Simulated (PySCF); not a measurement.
# C3H4O3 (ethylene carbonate): levels of theory compared

Aim: a comparison of 5 runs (HF/3-21G, HF/def2-SVP, B3LYP/6-31G*, B3LYP/def2-SVPD, B3LYP/def2-TZVP) of C3H4O3 (ethylene carbonate). The job is set up through a Python script.

The calculation is run with PySCF 2.14.0.

**1. The molecule**

C3H4O3 has 10 atoms, charge 0, and is taken as a singlet. SMILES: `O=C1OCCO1`. The shape is that of a PBE0-D4/def2-TZVP optimisation.

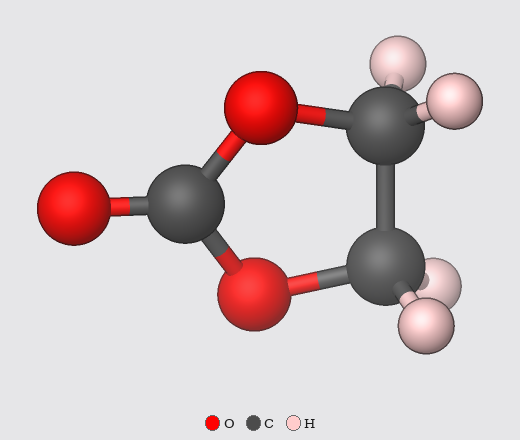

Viewed from a chosen angle; oxygen red, carbon dark grey, hydrogen pink.

**2. Energy and forces at HF/3-21G (run 1)**

job.py

```python
import pyscf.grad
from pyscf import gto, scf

mol = gto.Mole()
mol.atom = '''
O   -1.451010  -0.478810   2.201590
C   -0.809830  -0.267220   1.228740
O   -0.841800  -1.015900   0.106160
C    0.176270  -0.580640  -0.784680
C    0.512830   0.808030  -0.260860
O    0.057210   0.757030   1.084260
H    1.022300  -1.270050  -0.720380
H   -0.217340  -0.580450  -1.800170
H    1.579100   1.029830  -0.266000
H   -0.027740   1.598220  -0.788650
'''
mol.charge = 0
mol.max_memory = 1860
mol.basis = '3-21g'
mol.verbose = 4
mol.build()

calc0 = scf.RHF(mol)
calc0.conv_tol = 1e-10
calc0.kernel()
if not calc0.converged:
    calc0 = calc0.newton().run(calc0.mo_coeff, calc0.mo_occ)

e_tot = calc0.e_tot
print('E = %.10f Eh' % e_tot)
grad = calc0.Gradients().kernel()
dip = calc0.dip_moment()
pop, q = calc0.mulliken_pop()
```

On the command line:

```bash
$ OMP_NUM_THREADS=1 python job.py
```

Output:

```text
PySCF version 2.14.0

[... 68 lines left out ...]
converged SCF energy = -338.621687980538
[... 12 lines left out ...]
Dipole moment(X, Y, Z, Debye):  3.34056,  1.10232, -5.06849
[... 73 lines left out ...]
charge of    9H =      0.24801
```

Run time: 5.1 s. Hardware: 1 thread of Intel Xeon at 2.50GHz (Skylake/Cascade Lake), shared host; peak memory 0.13 GiB.

**3. Energy and forces at HF/def2-SVP (run 2)**

input.py

```python
from pyscf import gto

system = gto.M(
    atom='''
O     -2.742012    -0.904820     4.160402
C     -1.530357    -0.504973     2.321982
O     -1.590771    -1.919773     0.200613
C      0.333102    -1.097251    -1.482830
C      0.969108     1.526955    -0.492954
O      0.108111     1.430579     2.048954
H      1.931867    -2.400047    -1.361321
H     -0.410713    -1.096892    -3.401828
H      2.984067     1.946097    -0.502667
H     -0.052421     3.020198    -1.490333
''',
    max_memory=1860,
    basis='def2-svp',
    verbose=4,
    unit='bohr',
)

myscf = system.RHF()
myscf.conv_tol = 1e-10
myscf.kernel()
if not myscf.converged:
    myscf = myscf.newton().run(myscf.mo_coeff, myscf.mo_occ)

e_tot = myscf.e_tot
print('Final energy', e_tot)
grad = myscf.nuc_grad_method().kernel()
myscf.analyze()
```

On the command line:

```bash
$ OMP_NUM_THREADS=1 python input.py
```

Output:

```text
PySCF version 2.14.0

[... 98 lines left out ...]
MO #9   energy= -1.37733769278379  occ= 2
[... 18 lines left out ...]
MO #28  energy= 0.227892363580955  occ= 0
[... 18 lines left out ...]
MO #47  energy= 0.865890631717065  occ= 0
[... 18 lines left out ...]
MO #66  energy= 1.8407599299009    occ= 0
[... 18 lines left out ...]
MO #85  energy= 2.8169743148888    occ= 0
[... 18 lines left out ...]
MO #104 energy= 4.14844595134549   occ= 0
[... 117 lines left out ...]
Dipole moment(X, Y, Z, Debye):  3.27216,  1.07975, -4.96473
```

It took 24 s on 1 thread of Intel Xeon at 2.50GHz (Skylake/Cascade Lake), shared host; peak memory 0.23 GiB.

Runs 3 to 4 aren't shown in full; the table further down has their settings and results.

**4. Energy and gradient at B3LYP/def2-TZVP (run 5)**

input.xyz

```xyz
10
C3H4O3
O     -1.451010    -0.478810     2.201590
C     -0.809830    -0.267220     1.228740
O     -0.841800    -1.015900     0.106160
C      0.176270    -0.580640    -0.784680
C      0.512830     0.808030    -0.260860
O      0.057210     0.757030     1.084260
H      1.022300    -1.270050    -0.720380
H     -0.217340    -0.580450    -1.800170
H      1.579100     1.029830    -0.266000
H     -0.027740     1.598220    -0.788650
```

input.py

```python
import pyscf.grad
from pyscf import gto, dft

system = gto.Mole()
system.atom = 'input.xyz'
system.max_memory = 1860
system.verbose = 4
system.charge = 0
system.basis = 'def2-tzvp'
system.build()

myscf = dft.RKS(system)
myscf.xc = 'b3lyp'
myscf.conv_tol = 1e-10
myscf.grids.level = 5
myscf.kernel()
if not myscf.converged:
    myscf = myscf.newton().run(myscf.mo_coeff, myscf.mo_occ)

e_tot = myscf.e_tot
print('Final energy', e_tot)
grad = myscf.Gradients().kernel()
myscf.analyze()
```

On the command line:

```bash
$ OMP_NUM_THREADS=1 python input.py
```

Output:

```text
PySCF version 2.14.0

[... 127 lines left out ...]
MO #25  energy= 0.0254796206550611 occ= 0
[... 36 lines left out ...]
MO #62  energy= 0.786026309631044  occ= 0
[... 36 lines left out ...]
MO #99  energy= 1.97946999287502   occ= 0
[... 36 lines left out ...]
MO #136 energy= 3.14067150133862   occ= 0
[... 36 lines left out ...]
MO #173 energy= 5.41488099500171   occ= 0
[... 36 lines left out ...]
MO #210 energy= 44.0861389771448   occ= 0
[... 223 lines left out ...]
Dipole moment(X, Y, Z, Debye):  2.91784,  0.96284, -4.42715
```

Run time: 9.7 min. Hardware: 1 thread of Intel Xeon at 2.50GHz (Skylake/Cascade Lake), shared host; peak memory 1.7 GiB.

**5. The series**

```tsv
run	level	integration grid	energy (Eh)	dipole moment (D)	HOMO energy (eV)	LUMO energy (eV)	wall time
1	HF/3-21G	–	-338.621688	6.17	-12.40	5.89	5.1 s
2	HF/def2-SVP	–	-340.268656	6.04	-12.80	4.25	24 s
3	B3LYP/6-31G* (spherical functions)	5	-342.391914	5.23	-7.97	1.13	71 s
4	B3LYP/def2-SVPD	5	-342.171935	5.52	-8.48	-0.09	2.3 min
5	B3LYP/def2-TZVP	5	-342.545092	5.39	-8.36	0.43	9.7 min
```

**6. Results**

| quantity | value |
| --- | --- |
| run 5: total energy | -342.54509 Eh |
| run 5: dipole moment | 5.39 D |
| run 5: HOMO energy | -8.36 eV |
| run 5: LUMO energy | 0.43 eV |
| run 5: HOMO–LUMO gap | 8.79 eV |
| run 5: largest force on an atom | 0.451 eV/Å |

In words: The dipole moment (its size) runs from 5.23 D (B3LYP/6-31G*) to 6.17 D (HF/3-21G). The two ends differ in method and basis. The HOMO–LUMO gap runs from 8.39 eV (B3LYP/def2-SVPD) to 18.28 eV (HF/3-21G). All runs together took 14 min, the longest 9.7 min.
